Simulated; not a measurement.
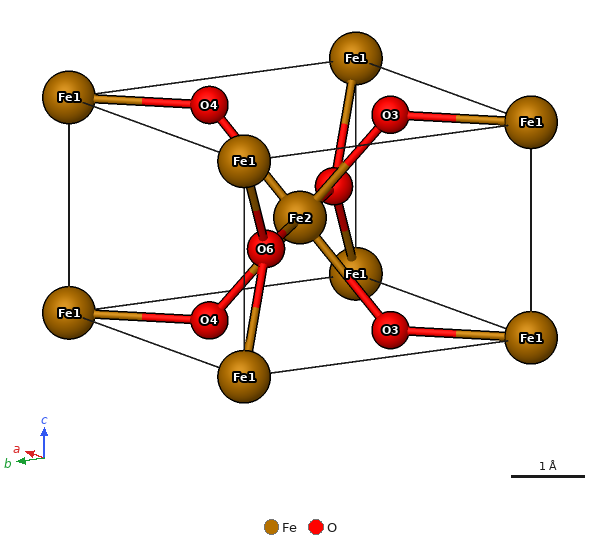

The structure as given in the input (ball-and-stick view of the cell of the calculation, seen at an oblique angle; atoms are numbered from 1 in the order of the input). Near neighbours in the crystal (not all of them lie inside the picture): Fe has 6 O at 1.99 Å; O has 3 Fe at 1.99 Å.

## Single-point calculation, with input and output: FeO₂ (part 1 of 3)

The run: single-point calculation of FeO₂ (P4₂/mnm, 6 atoms in the cell). Method and program: DFT, r2SCAN, plane waves, PAW, Ueff = 6 eV on Fe d.

The structure is a generated one, with these elements put on the sites of a known structure type; it need not be a known phase. The run did not end well. Figures and captions count atoms from 1; the log counts them from 0 in places.

### Input
```yaml
crystal:
  lattice:
    - [4.62412168, 0.0, 0.0]
    - [0.0, 4.62412168, 0.0]
    - [0.0, 0.0, 3.03967414]
  atoms:
    - { symbol: Fe, position: [0.0, 0.0, 0.0], spin: 3.4 }
    - { symbol: Fe, position: [0.5, 0.5, 0.5], spin: 3.4 }
    - { symbol: O, position: [0.304, 0.304, 0.0] }
    - { symbol: O, position: [0.696, 0.696, 0.0] }
    - { symbol: O, position: [0.804, 0.196, 0.5] }
    - { symbol: O, position: [0.196, 0.804, 0.5] }
kpoints:
  mp_grid: { grid: [4, 4, 6], shift: [0.5, 0.5, 0.5] }
magnetization:
  spin_polarized: true
scf:
  occupations: { method: fermi_dirac, width: 0.0775 }
hamiltonian:
  pseudopotentials: { kind: paw, source: dft }
  xc: r2scan
  hubbard: { sites: [{ species: Fe, l: d, u_eff: 6.0 }], double_counting: amf }
basis:
  ecutwfc: 500
output:
  forces: true
  stress: true
  eigenvalues: true
```

Hardware: 1 thread of an x86-64 CPU, shared host.

Launched with:
```bash
dft run input.yaml --threads 1 --pin off --max-ram 2560MiB --backend cpu --events-out ev --progress --plain --runs-dir out
```

### Log
```
Warning: basis.ecutwfc = 500 eV is below the records' recommended 1060 eV, and the density's cutoff is lower with it unless basis.ecutrho_ratio is high enough to keep the records' density cutoff: compare with a run at a higher cutoff
Fe: projections on atomic orbitals take those of the free atom [Ne] 3s2 3p6 3d6 4s2, of charge +0.00 (hamiltonian.pseudopotentials.projection_atoms); the dataset's partial waves leave at most 2.1e-9 of an orbital's norm unspanned inside its sphere
O: projections on atomic orbitals take those of the free atom [He] 2s2 2p4, of charge +0.00 (hamiltonian.pseudopotentials.projection_atoms); the dataset's partial waves leave at most 3.8e-11 of an orbital's norm unspanned inside its sphere
Engine: dft, x86_64-unknown-linux-gnu
Pseudopotentials: kind: paw
Pseudopotential: Fe, paw, valence charge 16, recommended cutoff 1060 eV (meta_gga), Fe.paw
Pseudopotential: O, paw, valence charge 6, recommended cutoff 1050 eV (meta_gga), O.paw
Functional definition: r2SCAN
  parameter k0 = 0.174
  parameter k1 = 0.065
  parameter a1 = 4.9479
  exchange = r2scan_x(k0 = k0, k1 = k1, a1 = a1)
  correlation = r2scan_c
Crystal: 6 atoms, lattice volume = 64.996 Å³
Basis set: ecut = 500 eV, 1679 PW (Γ), exchange–correlation on 160×160×100 points (64 copies of the dense FFT grid, shifted against one another)
Bands: 38, of which v1, the nominal top of the filled ones, is band 28 counted from 1 (27 counted from 0)
Symmetry: 16 space group operations
Space group: P42/mnm (ITA 136), of the structure as read, at distance tolerance 4.0e-5 Å
Magnetic group: BNS 136.495 (UNI 1155), of the structure as read, at distance tolerance 4.0e-5 Å
k-points: 9 of 96
Non-local potential: Fe, projectors of the file, l = 0: 3, l = 1: 3, l = 2: 3, l = 3: 2
Non-local potential: O, projectors of the file, l = 0: 2, l = 1: 2, l = 2: 1
PAW form: soft (Blöchl's): semilocal exchange-correlation on the pseudo side does not see the compensation charge
PAW frozen core: Fe, regenerated for the run's functional (the file was generated under x = pbe(κ = 0.804, μ = 0.2195149727645171), c = pbe(β = 0.06672455060314922))
PAW frozen core: O, regenerated for the run's functional (the file was generated under x = pbe(κ = 0.804, μ = 0.2195149727645171), c = pbe(β = 0.06672455060314922))
PAW one-centre angular grid: Fe, 590 points (default); XC on 160 Gauss nodes
PAW one-centre angular grid: O, 302 points (default); XC on 160 Gauss nodes
Initial density: superposition of atomic densities (chi_scale 0.1, normalization cell, long waves kept (reshape's long-wave potential 0.00 eV rms))
Starting moments: Σ|m| = 6.8 μB on 2 of 6 sites
Initial wavefunctions: pseudopotential atomic-orbital guess
Functional: x = r2scan, c = r2scan; τ floored in thin density (d = 2e-4 eV/Å³)
SCF iter   1: F=—  HF=-11244.574694 eV  |F-HF|=—  |Δ(HF+E_count)|=         —  Δρ=2.18e-1 (↑8.98e-2 ↓2.18e-1)  dr2=5.46e1  dr2_τ=2.42e0  dr2_m=4.52e0  M=4.152 μB ∫|m|=4.431 μB  β_m=0.30  ethr=3.10e-3  ⟨swp⟩=5.0  Hψ=2315  notcnv=0
preconditioner: auto → Kerker (q_TF=auto, 2.661 Å⁻¹)  [metal: Δε(μ)=0.025 eV  Ē_g=11.949 eV  σ=0.077 eV  W_gap=0.08  n_scr=18 (ndim 8)  ℏωp=29.1 eV  f_vac=0.001  D(μ)=9.31/eV (n_scr^D=144)]
spin=Collinear: Kerker preconditioning applied to the charge; magnetization (m = ρ↑ − ρ↓) channel mixes plain (no charge-response kernel on spin).
SCF iter   2: F=—  HF=-11246.061376 eV  |F-HF|=—  |Δ(HF+E_count)|=    1.49e0  Δρ=1.28e-1 (↑8.55e-2 ↓1.28e-1)  dr2=2.29e1  dr2_τ=6.68e0  dr2_m=1.49e0  M=7.549 μB ∫|m|=7.664 μB  β_m=1.00  ethr=3.10e-3  ⟨swp⟩=3.0  Hψ=1610  notcnv=0  defer=21  κ⁻¹=1.0e0(r=1)
SCF iter   3: F=—  HF=-11244.410511 eV  |F-HF|=—  |Δ(HF+E_count)|=    1.65e0  Δρ=6.11e-2 (↑4.73e-2 ↓6.11e-2)  dr2=6.86e0  dr2_τ=2.45e-1  dr2_m=1.62e-1  M=7.968 μB ∫|m|=8.062 μB  β_m=1.00  ethr=3.10e-3  ⟨swp⟩=2.4  Hψ=1374  notcnv=0  defer=36  κ⁻¹=1.1e-3(r=2)
SCF iter   4: F=—  HF=-11243.624354 eV  |F-HF|=—  |Δ(HF+E_count)|=   7.86e-1  Δρ=2.45e-2 (↑2.45e-2 ↓1.73e-2)  dr2=4.17e-1  dr2_τ=2.11e-1  dr2_m=6.36e-2  M=7.904 μB ∫|m|=7.952 μB  β_m=0.30  ethr=3.10e-3  ⟨swp⟩=2.5  Hψ=1341  notcnv=0  defer=29  κ⁻¹=1.1e-4(r=3)
SCF iter   5: F=—  HF=-11243.986402 eV  |F-HF|=—  |Δ(HF+E_count)|=   3.62e-1  Δρ=1.74e-2 (↑1.74e-2 ↓9.95e-3)  dr2=4.11e-1  dr2_τ=1.03e-2  dr2_m=2.59e-2  M=7.988 μB ∫|m|=8.019 μB  β_m=1.00  ethr=7.45e-4  ⟨swp⟩=2.5  Hψ=1009  notcnv=0  defer=29  κ⁻¹=2.4e-5(r=4)
SCF iter   6: F=—  HF=-11244.141823 eV  |F-HF|=—  |Δ(HF+E_count)|=   1.55e-1  Δρ=1.44e-2 (↑4.39e-3 ↓1.44e-2)  dr2=1.02e-1  dr2_τ=4.42e-2  dr2_m=4.17e-2  M=7.967 μB ∫|m|=7.979 μB  β_m=0.30  ethr=7.35e-4  ⟨swp⟩=2.2  Hψ=1072  notcnv=0  defer=29  κ⁻¹=4.2e-6(r=5)
SCF iter   7: F=—  HF=-11244.239422 eV  |F-HF|=—  |Δ(HF+E_count)|=   9.76e-2  Δρ=1.11e-2 (↑3.82e-3 ↓1.11e-2)  dr2=5.42e-2  dr2_τ=1.61e-3  dr2_m=2.79e-2  M=7.978 μB ∫|m|=7.987 μB  β_m=0.30  ethr=1.82e-4  ⟨swp⟩=1.8  Hψ=874  notcnv=0  defer=22  κ⁻¹=1.8e-6(r=6)
SCF iter   8: F=—  HF=-11244.300777 eV  |F-HF|=—  |Δ(HF+E_count)|=   6.14e-2  Δρ=5.10e-3 (↑5.10e-3 ↓4.41e-3)  dr2=7.38e-4  dr2_τ=2.18e-3  dr2_m=1.31e-2  M=7.986 μB ∫|m|=7.994 μB  β_m=1.00  ethr=9.68e-5  ⟨swp⟩=2.7  Hψ=1102  notcnv=0  defer=22  κ⁻¹=3.6e-7(r=7)
SCF iter   9: F=—  HF=-11244.351331 eV  |F-HF|=—  |Δ(HF+E_count)|=   5.06e-2  Δρ=5.70e-3 (↑1.41e-3 ↓5.70e-3)  dr2=1.55e-2  dr2_τ=2.73e-3  dr2_m=6.94e-3  M=7.971 μB ∫|m|=7.975 μB  β_m=0.30  ethr=1.32e-6  ⟨swp⟩=2.1  Hψ=1244  notcnv=0  defer=17  κ⁻¹=9.5e-8(r=8)
SCF iter  10: F=—  HF=-11244.375980 eV  |F-HF|=—  |Δ(HF+E_count)|=   2.46e-2  Δρ=4.55e-3 (↑2.25e-3 ↓4.55e-3)  dr2=5.02e-3  dr2_τ=4.76e-4  dr2_m=6.62e-3  M=7.957 μB ∫|m|=7.961 μB  β_m=1.20  ethr=1.32e-6  ⟨swp⟩=2.1  Hψ=1163  notcnv=0  defer=17
Mixer restart at iter 10: flushing history
spin-set hold released at iteration 10 (site moments contracting): the magnetisation degrees of freedom join the quasi-Newton model from the next iteration; the mixer history was flushed
SCF iter  11: F=—  HF=-11244.398477 eV  |F-HF|=—  |Δ(HF+E_count)|=   2.25e-2  Δρ=2.59e-3 (↑1.40e-3 ↓2.59e-3)  dr2=1.70e-3  dr2_τ=8.90e-4  dr2_m=2.22e-3  M=7.922 μB ∫|m|=7.925 μB  β_m=1.20  ethr=1.32e-6  ⟨swp⟩=2.0  Hψ=1241  notcnv=0  defer=17  κ⁻¹=1.0e0(r=1)
SCF iter  12: F=—  HF=-11244.429205 eV  |F-HF|=—  |Δ(HF+E_count)|=   3.07e-2  Δρ=3.24e-3 (↑1.97e-3 ↓3.24e-3)  dr2=2.05e-3  dr2_τ=9.60e-4  dr2_m=3.53e-3  M=7.837 μB ∫|m|=7.840 μB  β_m=1.20  ethr=1.32e-6  ⟨swp⟩=2.1  Hψ=1256  notcnv=0  defer=16  κ⁻¹=3.6e-1(r=2)
SCF iter  13: F=—  HF=-11244.397644 eV  |F-HF|=—  |Δ(HF+E_count)|=   3.16e-2  Δρ=2.75e-3 (↑1.69e-3 ↓2.75e-3)  dr2=1.35e-3  dr2_τ=6.71e-4  dr2_m=2.76e-3  M=7.935 μB ∫|m|=7.939 μB  β_m=1.20  ethr=1.32e-6  ⟨swp⟩=2.0  Hψ=1193  notcnv=0  defer=16  κ⁻¹=5.5e-2(r=3)
SCF iter  14: F=—  HF=-11244.323741 eV  |F-HF|=—  |Δ(HF+E_count)|=   7.39e-2  Δρ=7.84e-3 (↑4.92e-3 ↓7.84e-3)  dr2=1.26e-2  dr2_τ=6.48e-3  dr2_m=2.30e-2  M=8.002 μB ∫|m|=8.018 μB  β_m=1.20  ethr=1.32e-6  ⟨swp⟩=2.7  Hψ=1382  notcnv=0  defer=16  κ⁻¹=1.0e-2(r=4)
SCF iter  15: F=—  HF=-11244.383777 eV  |F-HF|=—  |Δ(HF+E_count)|=   6.00e-2  Δρ=5.78e-3 (↑3.38e-3 ↓5.78e-3)  dr2=7.12e-3  dr2_τ=3.43e-3  dr2_m=1.18e-2  M=7.975 μB ∫|m|=7.981 μB  β_m=1.20  ethr=1.32e-6  ⟨swp⟩=2.0  Hψ=1322  notcnv=0  defer=16  κ⁻¹=5.9e-3(r=5)
SCF iter  16: F=—  HF=-11244.512269 eV  |F-HF|=—  |Δ(HF+E_count)|=   1.28e-1  Δρ=1.28e-2 (↑9.11e-3 ↓1.28e-2)  dr2=2.09e-2  dr2_τ=1.75e-2  dr2_m=6.83e-2  M=7.654 μB ∫|m|=7.659 μB  β_m=1.20  ethr=1.32e-6  ⟨swp⟩=3.2  Hψ=1505  notcnv=0  defer=16  κ⁻¹=2.4e-3(r=6)
SCF iter  17: F=—  HF=-11244.508145 eV  |F-HF|=—  |Δ(HF+E_count)|=   4.12e-3  Δρ=1.27e-2 (↑8.95e-3 ↓1.27e-2)  dr2=2.09e-2  dr2_τ=1.70e-2  dr2_m=6.64e-2  M=7.663 μB ∫|m|=7.668 μB  β_m=1.20  ethr=1.32e-6  ⟨swp⟩=1.1  Hψ=804  notcnv=0  defer=16  κ⁻¹=2.7e-5(r=7)
SCF iter  18: F=—  HF=-11244.513850 eV  |F-HF|=—  |Δ(HF+E_count)|=   5.71e-3  Δρ=1.24e-2 (↑9.28e-3 ↓1.24e-2)  dr2=1.58e-2  dr2_τ=1.70e-2  dr2_m=6.77e-2  M=7.651 μB ∫|m|=7.656 μB  β_m=1.20  ethr=1.32e-6  ⟨swp⟩=1.3  Hψ=757  notcnv=0  defer=16  κ⁻¹=2.5e-5(r=8)
SCF iter  19: F=—  HF=-11244.408014 eV  |F-HF|=—  |Δ(HF+E_count)|=   1.06e-1  Δρ=7.33e-3 (↑5.33e-3 ↓7.33e-3)  dr2=5.02e-3  dr2_τ=5.76e-3  dr2_m=2.29e-2  M=7.944 μB ∫|m|=7.948 μB  β_m=1.20  ethr=1.32e-6  ⟨swp⟩=3.2  Hψ=1461  notcnv=0  defer=16  κ⁻¹=1.2e-5(r=8)
SCF iter  20: F=—  HF=-11244.316535 eV  |F-HF|=—  |Δ(HF+E_count)|=   9.15e-2  Δρ=1.08e-2 (↑7.87e-3 ↓1.08e-2)  dr2=1.28e-2  dr2_τ=1.26e-2  dr2_m=5.00e-2  M=8.010 μB ∫|m|=8.026 μB  β_m=1.20  ethr=1.32e-6  ⟨swp⟩=2.6  Hψ=1472  notcnv=0  defer=17  κ⁻¹=5.7e-6(r=8)
SCF iter  21: F=—  HF=-11244.284350 eV  |F-HF|=—  |Δ(HF+E_count)|=   3.22e-2  Δρ=1.18e-2 (↑9.02e-3 ↓1.18e-2)  dr2=1.19e-2  dr2_τ=1.55e-2  dr2_m=6.27e-2  M=8.011 μB ∫|m|=8.033 μB  β_m=1.20  ethr=1.32e-6  ⟨swp⟩=2.0  Hψ=1188  notcnv=0  defer=17  κ⁻¹=4.7e-6(r=8)
SCF iter  22: F=—  HF=-11244.358162 eV  |F-HF|=—  |Δ(HF+E_count)|=   7.38e-2  Δρ=9.73e-3 (↑6.44e-3 ↓9.73e-3)  dr2=1.28e-2  dr2_τ=9.48e-3  dr2_m=3.74e-2  M=8.004 μB ∫|m|=8.015 μB  β_m=1.20  ethr=1.32e-6  ⟨swp⟩=2.2  Hψ=1246  notcnv=0  defer=17  κ⁻¹=2.6e-6(r=8)
SCF iter  23: F=—  HF=-11244.424055 eV  |F-HF|=—  |Δ(HF+E_count)|=   6.59e-2  Δρ=1.05e-2 (↑6.29e-3 ↓1.05e-2)  dr2=1.84e-2  dr2_τ=1.05e-2  dr2_m=4.01e-2  M=7.902 μB ∫|m|=7.908 μB  β_m=1.20  ethr=1.32e-6  ⟨swp⟩=2.2  Hψ=1368  notcnv=0  defer=16  κ⁻¹=3.5e-6(r=8)
SCF iter  24: F=—  HF=-11244.413226 eV  |F-HF|=—  |Δ(HF+E_count)|=   1.08e-2  Δρ=9.82e-3 (↑5.90e-3 ↓9.82e-3)  dr2=1.59e-2  dr2_τ=9.21e-3  dr2_m=3.52e-2  M=7.935 μB ∫|m|=7.941 μB  β_m=1.20  ethr=1.32e-6  ⟨swp⟩=2.3  Hψ=1130  notcnv=0  defer=16  κ⁻¹=4.6e-6(r=8)
SCF iter  25: F=—  HF=-11244.400041 eV  |F-HF|=—  |Δ(HF+E_count)|=   1.32e-2  Δρ=8.38e-3 (↑5.64e-3 ↓8.38e-3)  dr2=9.74e-3  dr2_τ=7.16e-3  dr2_m=2.79e-2  M=7.969 μB ∫|m|=7.975 μB  β_m=1.20  ethr=1.32e-6  ⟨swp⟩=2.0  Hψ=1171  notcnv=0  defer=16  κ⁻¹=3.3e-5(r=8)
SCF iter  26: F=—  HF=-11244.329711 eV  |F-HF|=—  |Δ(HF+E_count)|=   7.03e-2  Δρ=9.61e-3 (↑7.54e-3 ↓9.61e-3)  dr2=7.72e-3  dr2_τ=1.04e-2  dr2_m=4.24e-2  M=8.006 μB ∫|m|=8.020 μB  β_m=1.20  ethr=1.32e-6  ⟨swp⟩=2.3  Hψ=1282  notcnv=0  defer=16  κ⁻¹=2.9e-5(r=8)
SCF iter  27: F=—  HF=-11244.338454 eV  |F-HF|=—  |Δ(HF+E_count)|=   8.74e-3  Δρ=9.32e-3 (↑7.20e-3 ↓9.32e-3)  dr2=7.79e-3  dr2_τ=9.71e-3  dr2_m=3.93e-2  M=8.006 μB ∫|m|=8.018 μB  β_m=1.20  ethr=1.32e-6  ⟨swp⟩=1.6  Hψ=855  notcnv=0  defer=16  κ⁻¹=3.3e-5(r=8)
SCF iter  28: F=—  HF=-11244.410833 eV  |F-HF|=—  |Δ(HF+E_count)|=   7.24e-2  Δρ=8.07e-3 (↑5.83e-3 ↓8.07e-3)  dr2=8.14e-3  dr2_τ=7.05e-3  dr2_m=2.74e-2  M=7.942 μB ∫|m|=7.948 μB  β_m=1.20  ethr=1.32e-6  ⟨swp⟩=2.7  Hψ=1265  notcnv=0  defer=16  κ⁻¹=3.3e-5(r=8)
SCF iter  29: F=—  HF=-11244.403455 eV  |F-HF|=—  |Δ(HF+E_count)|=   7.38e-3  Δρ=7.98e-3 (↑5.87e-3 ↓7.98e-3)  dr2=7.19e-3  dr2_τ=6.96e-3  dr2_m=2.73e-2  M=7.961 μB ∫|m|=7.967 μB  β_m=1.20  ethr=1.32e-6  ⟨swp⟩=1.6  Hψ=845  notcnv=0  defer=16  κ⁻¹=2.9e-5(r=8)
SCF iter  30: F=—  HF=-11244.414353 eV  |F-HF|=—  |Δ(HF+E_count)|=   1.09e-2  Δρ=8.32e-3 (↑6.08e-3 ↓8.32e-3)  dr2=7.78e-3  dr2_τ=7.55e-3  dr2_m=2.96e-2  M=7.934 μB ∫|m|=7.940 μB  β_m=1.20  ethr=1.32e-6  ⟨swp⟩=2.2  Hψ=1075  notcnv=0  defer=16  κ⁻¹=5.6e-5(r=8)
SCF iter  31: F=—  HF=-11244.352930 eV  |F-HF|=—  |Δ(HF+E_count)|=   6.14e-2  Δρ=9.43e-3 (↑6.88e-3 ↓9.43e-3)  dr2=1.21e-2  dr2_τ=9.70e-3  dr2_m=3.77e-2  M=8.005 μB ∫|m|=8.015 μB  β_m=1.20  ethr=1.32e-6  ⟨swp⟩=2.1  Hψ=1236  notcnv=0  defer=16  κ⁻¹=4.5e-5(r=8)
SCF iter  32: F=—  HF=-11244.376251 eV  |F-HF|=—  |Δ(HF+E_count)|=   2.33e-2  Δρ=9.01e-3 (↑6.31e-3 ↓9.01e-3)  dr2=1.20e-2  dr2_τ=8.65e-3  dr2_m=3.31e-2  M=7.997 μB ∫|m|=8.005 μB  β_m=1.20  ethr=1.32e-6  ⟨swp⟩=2.0  Hψ=1297  notcnv=0  defer=16  κ⁻¹=4.7e-5(r=8)
SCF iter  33: F=—  HF=-11244.381645 eV  |F-HF|=—  |Δ(HF+E_count)|=   5.39e-3  Δρ=8.82e-3 (↑6.14e-3 ↓8.82e-3)  dr2=1.22e-2  dr2_τ=8.29e-3  dr2_m=3.15e-2  M=7.993 μB ∫|m|=8.000 μB  β_m=1.20  ethr=1.32e-6  ⟨swp⟩=1.0  Hψ=679  notcnv=0  defer=16  κ⁻¹=8.4e-5(r=8)
SCF iter  34: F=—  HF=-11244.412289 eV  |F-HF|=—  |Δ(HF+E_count)|=   3.06e-2  Δρ=9.01e-3 (↑6.16e-3 ↓9.01e-3)  dr2=1.28e-2  dr2_τ=8.58e-3  dr2_m=3.24e-2  M=7.942 μB ∫|m|=7.947 μB  β_m=1.20  ethr=1.32e-6  ⟨swp⟩=2.0  Hψ=1182  notcnv=0  defer=16  κ⁻¹=1.8e-4(r=8)
SCF iter  35: F=—  HF=-11244.398351 eV  |F-HF|=—  |Δ(HF+E_count)|=   1.39e-2  Δρ=8.67e-3 (↑6.07e-3 ↓8.67e-3)  dr2=9.54e-3  dr2_τ=7.92e-3  dr2_m=3.11e-2  M=7.973 μB ∫|m|=7.979 μB  β_m=1.20  ethr=1.32e-6  ⟨swp⟩=2.1  Hψ=1127  notcnv=0  defer=16  κ⁻¹=1.8e-4(r=8)
SCF iter  36: F=—  HF=-11244.408021 eV  |F-HF|=—  |Δ(HF+E_count)|=   9.67e-3  Δρ=8.78e-3 (↑6.10e-3 ↓8.78e-3)  dr2=1.08e-2  dr2_τ=8.10e-3  dr2_m=3.15e-2  M=7.952 μB ∫|m|=7.958 μB  β_m=1.20  ethr=1.32e-6  ⟨swp⟩=2.6  Hψ=1154  notcnv=0  defer=16  κ⁻¹=2.9e-4(r=8)
SCF iter  37: F=—  HF=-11244.417379 eV  |F-HF|=—  |Δ(HF+E_count)|=   9.36e-3  Δρ=9.15e-3 (↑6.35e-3 ↓9.15e-3)  dr2=1.17e-2  dr2_τ=8.79e-3  dr2_m=3.42e-2  M=7.926 μB ∫|m|=7.931 μB  β_m=1.20  ethr=1.32e-6  ⟨swp⟩=2.6  Hψ=1079  notcnv=0  defer=16  κ⁻¹=1.1e-4(r=8)
SCF iter  38: F=—  HF=-11244.387964 eV  |F-HF|=—  |Δ(HF+E_count)|=   2.94e-2  Δρ=8.76e-3 (↑6.05e-3 ↓8.76e-3)  dr2=1.08e-2  dr2_τ=8.00e-3  dr2_m=3.12e-2  M=7.988 μB ∫|m|=7.995 μB  β_m=1.20  ethr=1.32e-6  ⟨swp⟩=2.0  Hψ=1201  notcnv=0  defer=16  κ⁻¹=1.4e-4(r=8)
SCF iter  39: F=—  HF=-11244.072789 eV  |F-HF|=—  |Δ(HF+E_count)|=   3.15e-1  Δρ=2.63e-2 (↑1.58e-2 ↓2.63e-2)  dr2=1.50e-1  dr2_τ=6.62e-2  dr2_m=2.49e-1  M=7.965 μB ∫|m|=8.040 μB  β_m=1.20  ethr=1.32e-6  ⟨swp⟩=3.0  Hψ=1808  notcnv=0  defer=16  κ⁻¹=1.1e-6(r=8)
SCF iter  40: F=—  HF=-11244.025734 eV  |F-HF|=—  |Δ(HF+E_count)|=   4.71e-2  Δρ=3.02e-2 (↑1.77e-2 ↓3.02e-2)  dr2=2.12e-1  dr2_τ=8.62e-2  dr2_m=3.20e-1  M=7.922 μB ∫|m|=8.014 μB  β_m=1.20  ethr=1.32e-6  ⟨swp⟩=2.0  Hψ=1310  notcnv=0  defer=20  κ⁻¹=1.5e-6(r=8)
SCF iter  41: F=—  HF=-11244.189014 eV  |F-HF|=—  |Δ(HF+E_count)|=   1.63e-1  Δρ=1.88e-2 (↑1.18e-2 ↓1.88e-2)  dr2=6.62e-2  dr2_τ=3.45e-2  dr2_m=1.32e-1  M=7.987 μB ∫|m|=8.032 μB  β_m=1.20  ethr=1.32e-6  ⟨swp⟩=2.8  Hψ=1357  notcnv=0  defer=20  κ⁻¹=3.1e-6(r=8)
SCF iter  42: F=—  HF=-11244.086487 eV  |F-HF|=—  |Δ(HF+E_count)|=   1.03e-1  Δρ=2.54e-2 (↑1.54e-2 ↓2.54e-2)  dr2=1.33e-1  dr2_τ=6.20e-2  dr2_m=2.34e-1  M=7.949 μB ∫|m|=8.021 μB  β_m=1.20  ethr=1.32e-6  ⟨swp⟩=2.0  Hψ=1332  notcnv=0  defer=20  κ⁻¹=3.5e-6(r=8)
```

Timing: the run behind this (6 atoms in its input) was stopped at its time limit after 7 min of wall time on one thread (processor not recorded). The program was a development build.
